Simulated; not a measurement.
# Molecular dynamics, with input and output: WH₃BrO₂F₄ (part 1 of 5)

The run: molecular dynamics of WH₃BrO₂F₄. Method and program: RKS PBE/def2-SVP.

It belongs to a series of runs on one base structure; here: dynamics from the highest image of the converged band.

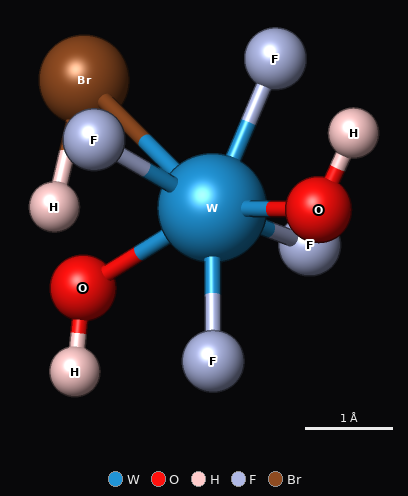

Figure 1. The input geometry (ball-and-stick view, seen at a tilt). Sticks mark near contacts. Bond lengths as drawn: Br–H 1.57 Å, Br–W 3.16 Å, F–W 1.87 to 1.89 Å, H–O 0.98 Å and O–W 1.91 to 2.03 Å.

Input:
```yaml
crystal:
  periodic: [false, false, false]
  atoms:
    - { symbol: W, position_ang: [0.127645, 0.188843, -0.027699] }
    - { symbol: O, position_ang: [0.325942, -0.117608, 1.964574] }
    - { symbol: H, position_ang: [-0.141641, -0.869202, 2.382172] }
    - { symbol: F, position_ang: [1.948241, -0.231962, -0.096753] }
    - { symbol: F, position_ang: [0.546874, 1.665944, -1.129485] }
    - { symbol: F, position_ang: [-1.46083, 1.108314, 0.326685] }
    - { symbol: F, position_ang: [-0.68405, -1.490163, 0.300734] }
    - { symbol: O, position_ang: [-0.258107, -0.542602, -1.747697] }
    - { symbol: H, position_ang: [0.001859, 0.092494, -2.452366] }
    - { symbol: Br, position_ang: [1.229577, 2.505763, 1.821358] }
    - { symbol: H, position_ang: [0.776488, 1.111479, 2.390178] }
basis:
  gaussian: { orbitals: def2-SVP }
hamiltonian:
  xc: pbe
md:
  timestep: 0.5
  n_steps: 200
  ensemble: nve
  temperature: 300.0
  initial_velocities: maxwell_boltzmann
  seed: 7932
```

Run on 4 threads of Arm Neoverse V1, 24 GiB of memory available, shared host.

Command:
```bash
dft run input.yaml --threads 4 --pin off --max-ram 5120MiB --backend cpu --events-out ev --progress --plain --runs-dir out
```

Output:
```
Engine: dft, aarch64-unknown-linux-gnu
Functional definition: PBE
  parameter kappa = 0.804
  parameter beta = 0.06672455060314922
  exchange = pbe_x(kappa = kappa, mu = beta*pi^2/3)
  correlation = pbe_c(beta = beta)
1704 factors; their error is unknown
mean field evaluation 1: about -86825.6462 eV, gradient 1.1e2 eV
mean field evaluation 2: about -86519.7924 eV, gradient 3.3e2 eV
mean field evaluation 4: about -86843.3037 eV, gradient 3.8e1 eV
mean field evaluation 8: about -86845.8159 eV, gradient 1.6e0 eV
mean field evaluation 16: about -86845.6995 eV, gradient 1.6e-1 eV
mean field -86845.69955640 eV, -3191.5205925684 hartree, gradient 1.9e-5 eV, S^2 0.000000; 0 other end points of the search recorded, 0 dependent functions left out
the calculation of the forces begins
reference -86845.69962812 eV, -3191.5205952039 hartree; 52, 52 occupied and 111, 111 virtual orbitals, 1704 factors
md step     0: t =     0.00 fs  T =   300.0 K  F+E_penalty+E_count = -86845.69955640 eV  E_kin = 0.349002 eV  conserved = -86845.35055440 eV  (37 SCF iters)
these checks for a lower state are left out or cut short: starts, cluster_reference, orbital_swaps, neighbouring_geometries, increment
1704 factors; their error is unknown
mean field evaluation 32: about -86845.6985 eV, gradient 4.1e-4 eV
mean field -86845.69848609 eV, -3191.5205532352 hartree, gradient 1.8e-5 eV, S^2 0.000000; 0 other end points of the search recorded, 0 dependent functions left out
the calculation of the forces begins
reference -86845.69855780 eV, -3191.5205558705 hartree; 52, 52 occupied and 111, 111 virtual orbitals, 1704 factors
md step     1: t =     0.50 fs  T =   299.1 K  F+E_penalty+E_count = -86845.69848609 eV  E_kin = 0.347948 eV  conserved = -86845.35053845 eV  (34 SCF iters)
[... from here on the SCF iterations and repeated set-up lines of each step are left out, up to the last step ...]
md step     2: t =     1.00 fs  T =   296.5 K  F+E_penalty+E_count = -86845.69541614 eV  E_kin = 0.344931 eV  conserved = -86845.35048527 eV  (34 SCF iters)
md step     3: t =     1.50 fs  T =   292.9 K  F+E_penalty+E_count = -86845.69119165 eV  E_kin = 0.340772 eV  conserved = -86845.35041932 eV  (34 SCF iters)
md step     4: t =     2.00 fs  T =   289.2 K  F+E_penalty+E_count = -86845.68684599 eV  E_kin = 0.336472 eV  conserved = -86845.35037375 eV  (34 SCF iters)
md step     5: t =     2.50 fs  T =   286.0 K  F+E_penalty+E_count = -86845.68309668 eV  E_kin = 0.332726 eV  conserved = -86845.35037113 eV  (34 SCF iters)
md step     6: t =     3.00 fs  T =   283.3 K  F+E_penalty+E_count = -86845.67999873 eV  E_kin = 0.329588 eV  conserved = -86845.35041063 eV  (33 SCF iters)
md step     7: t =     3.50 fs  T =   280.6 K  F+E_penalty+E_count = -86845.67695444 eV  E_kin = 0.326486 eV  conserved = -86845.35046884 eV  (33 SCF iters)
md step     8: t =     4.00 fs  T =   277.3 K  F+E_penalty+E_count = -86845.67306862 eV  E_kin = 0.322555 eV  conserved = -86845.35051398 eV  (33 SCF iters)
md step     9: t =     4.50 fs  T =   272.6 K  F+E_penalty+E_count = -86845.66763584 eV  E_kin = 0.317113 eV  conserved = -86845.35052306 eV  (33 SCF iters)
md step    10: t =     5.00 fs  T =   266.5 K  F+E_penalty+E_count = -86845.66050018 eV  E_kin = 0.310009 eV  conserved = -86845.35049158 eV  (33 SCF iters)
md step    11: t =     5.50 fs  T =   259.3 K  F+E_penalty+E_count = -86845.65213426 eV  E_kin = 0.301701 eV  conserved = -86845.35043279 eV  (33 SCF iters)
md step    12: t =     6.00 fs  T =   251.9 K  F+E_penalty+E_count = -86845.64344150 eV  E_kin = 0.293072 eV  conserved = -86845.35036956 eV  (33 SCF iters)
md step    13: t =     6.50 fs  T =   245.0 K  F+E_penalty+E_count = -86845.63539684 eV  E_kin = 0.285071 eV  conserved = -86845.35032587 eV  (33 SCF iters)
md step    14: t =     7.00 fs  T =   239.3 K  F+E_penalty+E_count = -86845.62867362 eV  E_kin = 0.278356 eV  conserved = -86845.35031781 eV  (33 SCF iters)
md step    15: t =     7.50 fs  T =   234.7 K  F+E_penalty+E_count = -86845.62339367 eV  E_kin = 0.273045 eV  conserved = -86845.35034829 eV  (33 SCF iters)
md step    16: t =     8.00 fs  T =   231.0 K  F+E_penalty+E_count = -86845.61908670 eV  E_kin = 0.268682 eV  conserved = -86845.35040483 eV  (33 SCF iters)
md step    17: t =     8.50 fs  T =   227.3 K  F+E_penalty+E_count = -86845.61488292 eV  E_kin = 0.264418 eV  conserved = -86845.35046447 eV  (33 SCF iters)
md step    18: t =     9.00 fs  T =   223.0 K  F+E_penalty+E_count = -86845.60987673 eV  E_kin = 0.259376 eV  conserved = -86845.35050077 eV  (33 SCF iters)
md step    19: t =     9.50 fs  T =   217.5 K  F+E_penalty+E_count = -86845.60353522 eV  E_kin = 0.253040 eV  conserved = -86845.35049534 eV  (33 SCF iters)
md step    20: t =    10.00 fs  T =   211.1 K  F+E_penalty+E_count = -86845.59597698 eV  E_kin = 0.245529 eV  conserved = -86845.35044762 eV  (33 SCF iters)
md step    21: t =    10.50 fs  T =   204.2 K  F+E_penalty+E_count = -86845.58797189 eV  E_kin = 0.237594 eV  conserved = -86845.35037770 eV  (33 SCF iters)
md step    22: t =    11.00 fs  T =   198.0 K  F+E_penalty+E_count = -86845.58062211 eV  E_kin = 0.230303 eV  conserved = -86845.35031895 eV  (37 SCF iters)
md step    23: t =    11.50 fs  T =   193.0 K  F+E_penalty+E_count = -86845.57485169 eV  E_kin = 0.224552 eV  conserved = -86845.35029966 eV  (33 SCF iters)
md step    24: t =    12.00 fs  T =   189.7 K  F+E_penalty+E_count = -86845.57097214 eV  E_kin = 0.220645 eV  conserved = -86845.35032665 eV  (33 SCF iters)
md step    25: t =    12.50 fs  T =   187.6 K  F+E_penalty+E_count = -86845.56857071 eV  E_kin = 0.218188 eV  conserved = -86845.35038281 eV  (33 SCF iters)
md step    26: t =    13.00 fs  T =   186.0 K  F+E_penalty+E_count = -86845.56677535 eV  E_kin = 0.216339 eV  conserved = -86845.35043674 eV  (33 SCF iters)
md step    27: t =    13.50 fs  T =   184.2 K  F+E_penalty+E_count = -86845.56473333 eV  E_kin = 0.214272 eV  conserved = -86845.35046176 eV  (33 SCF iters)
md step    28: t =    14.00 fs  T =   181.9 K  F+E_penalty+E_count = -86845.56202925 eV  E_kin = 0.211581 eV  conserved = -86845.35044794 eV  (33 SCF iters)
md step    29: t =    14.50 fs  T =   179.2 K  F+E_penalty+E_count = -86845.55884824 eV  E_kin = 0.208444 eV  conserved = -86845.35040433 eV  (33 SCF iters)
md step    30: t =    15.00 fs  T =   176.6 K  F+E_penalty+E_count = -86845.55584588 eV  E_kin = 0.205494 eV  conserved = -86845.35035207 eV  (33 SCF iters)
md step    31: t =    15.50 fs  T =   174.9 K  F+E_penalty+E_count = -86845.55382134 eV  E_kin = 0.203506 eV  conserved = -86845.35031485 eV  (33 SCF iters)
md step    32: t =    16.00 fs  T =   174.5 K  F+E_penalty+E_count = -86845.55334613 eV  E_kin = 0.203036 eV  conserved = -86845.35031030 eV  (33 SCF iters)
md step    33: t =    16.50 fs  T =   175.5 K  F+E_penalty+E_count = -86845.55449135 eV  E_kin = 0.204149 eV  conserved = -86845.35034274 eV  (33 SCF iters)
md step    34: t =    17.00 fs  T =   177.4 K  F+E_penalty+E_count = -86845.55675570 eV  E_kin = 0.206354 eV  conserved = -86845.35040211 eV  (33 SCF iters)
md step    35: t =    17.50 fs  T =   179.4 K  F+E_penalty+E_count = -86845.55922232 eV  E_kin = 0.208755 eV  conserved = -86845.35046693 eV  (33 SCF iters)
md step    36: t =    18.00 fs  T =   180.8 K  F+E_penalty+E_count = -86845.56089874 eV  E_kin = 0.210388 eV  conserved = -86845.35051071 eV  (33 SCF iters)
md step    37: t =    18.50 fs  T =   181.0 K  F+E_penalty+E_count = -86845.56112577 eV  E_kin = 0.210613 eV  conserved = -86845.35051317 eV  (33 SCF iters)
md step    38: t =    19.00 fs  T =   180.0 K  F+E_penalty+E_count = -86845.55988945 eV  E_kin = 0.209419 eV  conserved = -86845.35047029 eV  (33 SCF iters)
md step    39: t =    19.50 fs  T =   178.3 K  F+E_penalty+E_count = -86845.55787824 eV  E_kin = 0.207481 eV  conserved = -86845.35039760 eV  (33 SCF iters)
md step    40: t =    20.00 fs  T =   177.0 K  F+E_penalty+E_count = -86845.55622035 eV  E_kin = 0.205891 eV  conserved = -86845.35032923 eV  (33 SCF iters)
md step    41: t =    20.50 fs  T =   176.8 K  F+E_penalty+E_count = -86845.55597137 eV  E_kin = 0.205673 eV  conserved = -86845.35029879 eV  (34 SCF iters)
md step    42: t =    21.00 fs  T =   178.2 K  F+E_penalty+E_count = -86845.55760267 eV  E_kin = 0.207281 eV  conserved = -86845.35032119 eV  (33 SCF iters)
md step    43: t =    21.50 fs  T =   180.8 K  F+E_penalty+E_count = -86845.56076494 eV  E_kin = 0.210379 eV  conserved = -86845.35038599 eV  (33 SCF iters)
md step    44: t =    22.00 fs  T =   183.9 K  F+E_penalty+E_count = -86845.56445308 eV  E_kin = 0.213991 eV  conserved = -86845.35046170 eV  (34 SCF iters)
md step    45: t =    22.50 fs  T =   186.5 K  F+E_penalty+E_count = -86845.56748097 eV  E_kin = 0.216965 eV  conserved = -86845.35051615 eV  (37 SCF iters)
md step    46: t =    23.00 fs  T =   187.8 K  F+E_penalty+E_count = -86845.56899340 eV  E_kin = 0.218464 eV  conserved = -86845.35052935 eV  (34 SCF iters)
md step    47: t =    23.50 fs  T =   187.6 K  F+E_penalty+E_count = -86845.56877943 eV  E_kin = 0.218279 eV  conserved = -86845.35050068 eV  (34 SCF iters)
md step    48: t =    24.00 fs  T =   186.4 K  F+E_penalty+E_count = -86845.56727916 eV  E_kin = 0.216832 eV  conserved = -86845.35044694 eV  (34 SCF iters)
md step    49: t =    24.50 fs  T =   184.8 K  F+E_penalty+E_count = -86845.56532886 eV  E_kin = 0.214937 eV  conserved = -86845.35039216 eV  (34 SCF iters)
md step    50: t =    25.00 fs  T =   183.5 K  F+E_penalty+E_count = -86845.56378660 eV  E_kin = 0.213429 eV  conserved = -86845.35035794 eV  (34 SCF iters)
md step    51: t =    25.50 fs  T =   183.0 K  F+E_penalty+E_count = -86845.56319173 eV  E_kin = 0.212836 eV  conserved = -86845.35035595 eV  (34 SCF iters)
md step    52: t =    26.00 fs  T =   183.3 K  F+E_penalty+E_count = -86845.56357878 eV  E_kin = 0.213194 eV  conserved = -86845.35038485 eV  (34 SCF iters)
md step    53: t =    26.50 fs  T =   184.0 K  F+E_penalty+E_count = -86845.56450162 eV  E_kin = 0.214071 eV  conserved = -86845.35043026 eV  (33 SCF iters)
md step    54: t =    27.00 fs  T =   184.6 K  F+E_penalty+E_count = -86845.56525671 eV  E_kin = 0.214786 eV  conserved = -86845.35047059 eV  (34 SCF iters)
md step    55: t =    27.50 fs  T =   184.6 K  F+E_penalty+E_count = -86845.56522020 eV  E_kin = 0.214735 eV  conserved = -86845.35048540 eV  (34 SCF iters)
md step    56: t =    28.00 fs  T =   183.7 K  F+E_penalty+E_count = -86845.56416680 eV  E_kin = 0.213702 eV  conserved = -86845.35046507 eV  (33 SCF iters)
md step    57: t =    28.50 fs  T =   182.2 K  F+E_penalty+E_count = -86845.56241984 eV  E_kin = 0.212004 eV  conserved = -86845.35041569 eV  (35 SCF iters)
md step    58: t =    29.00 fs  T =   180.8 K  F+E_penalty+E_count = -86845.56073750 eV  E_kin = 0.210376 eV  conserved = -86845.35036180 eV  (33 SCF iters)
md step    59: t =    29.50 fs  T =   180.2 K  F+E_penalty+E_count = -86845.55994061 eV  E_kin = 0.209608 eV  conserved = -86845.35033306 eV  (33 SCF iters)
md step    60: t =    30.00 fs  T =   180.6 K  F+E_penalty+E_count = -86845.56046066 eV  E_kin = 0.210113 eV  conserved = -86845.35034790 eV  (33 SCF iters)
md step    61: t =    30.50 fs  T =   181.9 K  F+E_penalty+E_count = -86845.56206135 eV  E_kin = 0.211660 eV  conserved = -86845.35040132 eV  (33 SCF iters)
md step    62: t =    31.00 fs  T =   183.5 K  F+E_penalty+E_count = -86845.56391724 eV  E_kin = 0.213450 eV  conserved = -86845.35046735 eV  (34 SCF iters)
md step    63: t =    31.50 fs  T =   184.4 K  F+E_penalty+E_count = -86845.56501719 eV  E_kin = 0.214506 eV  conserved = -86845.35051122 eV  (34 SCF iters)
md step    64: t =    32.00 fs  T =   184.1 K  F+E_penalty+E_count = -86845.56467825 eV  E_kin = 0.214166 eV  conserved = -86845.35051194 eV  (34 SCF iters)
md step    65: t =    32.50 fs  T =   182.6 K  F+E_penalty+E_count = -86845.56288417 eV  E_kin = 0.212416 eV  conserved = -86845.35046812 eV  (34 SCF iters)
md step    66: t =    33.00 fs  T =   180.4 K  F+E_penalty+E_count = -86845.56030929 eV  E_kin = 0.209911 eV  conserved = -86845.35039829 eV  (34 SCF iters)
md step    67: t =    33.50 fs  T =   178.5 K  F+E_penalty+E_count = -86845.55803859 eV  E_kin = 0.207708 eV  conserved = -86845.35033020 eV  (36 SCF iters)
md step    68: t =    34.00 fs  T =   177.8 K  F+E_penalty+E_count = -86845.55713299 eV  E_kin = 0.206843 eV  conserved = -86845.35028997 eV  (33 SCF iters)
md step    69: t =    34.50 fs  T =   178.7 K  F+E_penalty+E_count = -86845.55822028 eV  E_kin = 0.207928 eV  conserved = -86845.35029272 eV  (33 SCF iters)
md step    70: t =    35.00 fs  T =   181.3 K  F+E_penalty+E_count = -86845.56126060 eV  E_kin = 0.210924 eV  conserved = -86845.35033700 eV  (33 SCF iters)
md step    71: t =    35.50 fs  T =   184.9 K  F+E_penalty+E_count = -86845.56556489 eV  E_kin = 0.215158 eV  conserved = -86845.35040657 eV  (34 SCF iters)
md step    72: t =    36.00 fs  T =   188.7 K  F+E_penalty+E_count = -86845.57005164 eV  E_kin = 0.219576 eV  conserved = -86845.35047544 eV  (34 SCF iters)
md step    73: t =    36.50 fs  T =   191.8 K  F+E_penalty+E_count = -86845.57365657 eV  E_kin = 0.223140 eV  conserved = -86845.35051663 eV  (34 SCF iters)
md step    74: t =    37.00 fs  T =   193.6 K  F+E_penalty+E_count = -86845.57575437 eV  E_kin = 0.225242 eV  conserved = -86845.35051258 eV  (34 SCF iters)
md step    75: t =    37.50 fs  T =   194.2 K  F+E_penalty+E_count = -86845.57642910 eV  E_kin = 0.225966 eV  conserved = -86845.35046314 eV  (34 SCF iters)
md step    76: t =    38.00 fs  T =   194.3 K  F+E_penalty+E_count = -86845.57646318 eV  E_kin = 0.226074 eV  conserved = -86845.35038967 eV  (34 SCF iters)
md step    77: t =    38.50 fs  T =   194.9 K  F+E_penalty+E_count = -86845.57700670 eV  E_kin = 0.226681 eV  conserved = -86845.35032581 eV  (34 SCF iters)
md step    78: t =    39.00 fs  T =   196.6 K  F+E_penalty+E_count = -86845.57905672 eV  E_kin = 0.228755 eV  conserved = -86845.35030123 eV  (33 SCF iters)
md step    79: t =    39.50 fs  T =   200.0 K  F+E_penalty+E_count = -86845.58300114 eV  E_kin = 0.232675 eV  conserved = -86845.35032564 eV  (33 SCF iters)
md step    80: t =    40.00 fs  T =   204.7 K  F+E_penalty+E_count = -86845.58847449 eV  E_kin = 0.238092 eV  conserved = -86845.35038222 eV  (34 SCF iters)
md step    81: t =    40.50 fs  T =   209.9 K  F+E_penalty+E_count = -86845.59460431 eV  E_kin = 0.244164 eV  conserved = -86845.35044035 eV  (34 SCF iters)
md step    82: t =    41.00 fs  T =   214.9 K  F+E_penalty+E_count = -86845.60048235 eV  E_kin = 0.250010 eV  conserved = -86845.35047215 eV  (34 SCF iters)
md step    83: t =    41.50 fs  T =   219.3 K  F+E_penalty+E_count = -86845.60559403 eV  E_kin = 0.255127 eV  conserved = -86845.35046688 eV  (34 SCF iters)
md step    84: t =    42.00 fs  T =   223.1 K  F+E_penalty+E_count = -86845.60999350 eV  E_kin = 0.259561 eV  conserved = -86845.35043277 eV  (35 SCF iters)
md step    85: t =    42.50 fs  T =   226.8 K  F+E_penalty+E_count = -86845.61418387 eV  E_kin = 0.263794 eV  conserved = -86845.35038994 eV  (33 SCF iters)
md step    86: t =    43.00 fs  T =   230.8 K  F+E_penalty+E_count = -86845.61880657 eV  E_kin = 0.268446 eV  conserved = -86845.35036097 eV  (33 SCF iters)
md step    87: t =    43.50 fs  T =   235.5 K  F+E_penalty+E_count = -86845.62429926 eV  E_kin = 0.273940 eV  conserved = -86845.35035950 eV  (34 SCF iters)
md step    88: t =    44.00 fs  T =   240.9 K  F+E_penalty+E_count = -86845.63067496 eV  E_kin = 0.280287 eV  conserved = -86845.35038795 eV  (33 SCF iters)
md step    89: t =    44.50 fs  T =   246.8 K  F+E_penalty+E_count = -86845.63749024 eV  E_kin = 0.287056 eV  conserved = -86845.35043471 eV  (37 SCF iters)
md step    90: t =    45.00 fs  T =   252.3 K  F+E_penalty+E_count = -86845.64401541 eV  E_kin = 0.293534 eV  conserved = -86845.35048123 eV  (33 SCF iters)
md step    91: t =    45.50 fs  T =   257.0 K  F+E_penalty+E_count = -86845.64953284 eV  E_kin = 0.299026 eV  conserved = -86845.35050683 eV  (34 SCF iters)
md step    92: t =    46.00 fs  T =   260.6 K  F+E_penalty+E_count = -86845.65366203 eV  E_kin = 0.303165 eV  conserved = -86845.35049689 eV  (34 SCF iters)
md step    93: t =    46.50 fs  T =   263.1 K  F+E_penalty+E_count = -86845.65657952 eV  E_kin = 0.306128 eV  conserved = -86845.35045142 eV  (33 SCF iters)
md step    94: t =    47.00 fs  T =   265.3 K  F+E_penalty+E_count = -86845.65901131 eV  E_kin = 0.308623 eV  conserved = -86845.35038807 eV  (33 SCF iters)
md step    95: t =    47.50 fs  T =   267.9 K  F+E_penalty+E_count = -86845.66195105 eV  E_kin = 0.311614 eV  conserved = -86845.35033737 eV  (34 SCF iters)
md step    96: t =    48.00 fs  T =   271.5 K  F+E_penalty+E_count = -86845.66618716 eV  E_kin = 0.315860 eV  conserved = -86845.35032765 eV  (33 SCF iters)
md step    97: t =    48.50 fs  T =   276.4 K  F+E_penalty+E_count = -86845.67186661 eV  E_kin = 0.321498 eV  conserved = -86845.35036857 eV  (33 SCF iters)
md step    98: t =    49.00 fs  T =   281.9 K  F+E_penalty+E_count = -86845.67834970 eV  E_kin = 0.327906 eV  conserved = -86845.35044394 eV  (33 SCF iters)
md step    99: t =    49.50 fs  T =   287.1 K  F+E_penalty+E_count = -86845.68446551 eV  E_kin = 0.333946 eV  conserved = -86845.35051906 eV  (33 SCF iters)
md step   100: t =    50.00 fs  T =   291.0 K  F+E_penalty+E_count = -86845.68904279 eV  E_kin = 0.338483 eV  conserved = -86845.35056006 eV  (33 SCF iters)
md step   101: t =    50.50 fs  T =   293.0 K  F+E_penalty+E_count = -86845.69143019 eV  E_kin = 0.340879 eV  conserved = -86845.35055088 eV  (33 SCF iters)
md step   102: t =    51.00 fs  T =   293.3 K  F+E_penalty+E_count = -86845.69175144 eV  E_kin = 0.341253 eV  conserved = -86845.35049857 eV  (32 SCF iters)
md step   103: t =    51.50 fs  T =   292.6 K  F+E_penalty+E_count = -86845.69080902 eV  E_kin = 0.340383 eV  conserved = -86845.35042637 eV  (33 SCF iters)
md step   104: t =    52.00 fs  T =   291.7 K  F+E_penalty+E_count = -86845.68972594 eV  E_kin = 0.339363 eV  conserved = -86845.35036255 eV  (33 SCF iters)
md step   105: t =    52.50 fs  T =   291.6 K  F+E_penalty+E_count = -86845.68950281 eV  E_kin = 0.339173 eV  conserved = -86845.35032934 eV  (33 SCF iters)
md step   106: t =    53.00 fs  T =   292.5 K  F+E_penalty+E_count = -86845.69066581 eV  E_kin = 0.340329 eV  conserved = -86845.35033634 eV  (33 SCF iters)
md step   107: t =    53.50 fs  T =   294.6 K  F+E_penalty+E_count = -86845.69311596 eV  E_kin = 0.342738 eV  conserved = -86845.35037769 eV  (33 SCF iters)
md step   108: t =    54.00 fs  T =   297.2 K  F+E_penalty+E_count = -86845.69621387 eV  E_kin = 0.345778 eV  conserved = -86845.35043584 eV  (33 SCF iters)
md step   109: t =    54.50 fs  T =   299.6 K  F+E_penalty+E_count = -86845.69905412 eV  E_kin = 0.348567 eV  conserved = -86845.35048742 eV  (33 SCF iters)
md step   110: t =    55.00 fs  T =   301.1 K  F+E_penalty+E_count = -86845.70083427 eV  E_kin = 0.350323 eV  conserved = -86845.35051097 eV  (33 SCF iters)
md step   111: t =    55.50 fs  T =   301.5 K  F+E_penalty+E_count = -86845.70118866 eV  E_kin = 0.350693 eV  conserved = -86845.35049614 eV  (33 SCF iters)
```

Run time: the PBE/def2-SVP dynamics run behind this (11 atoms in its input) took 11 min (wall time) on 4 threads of Arm Neoverse V1. The machine was shared, and the program was a development build.
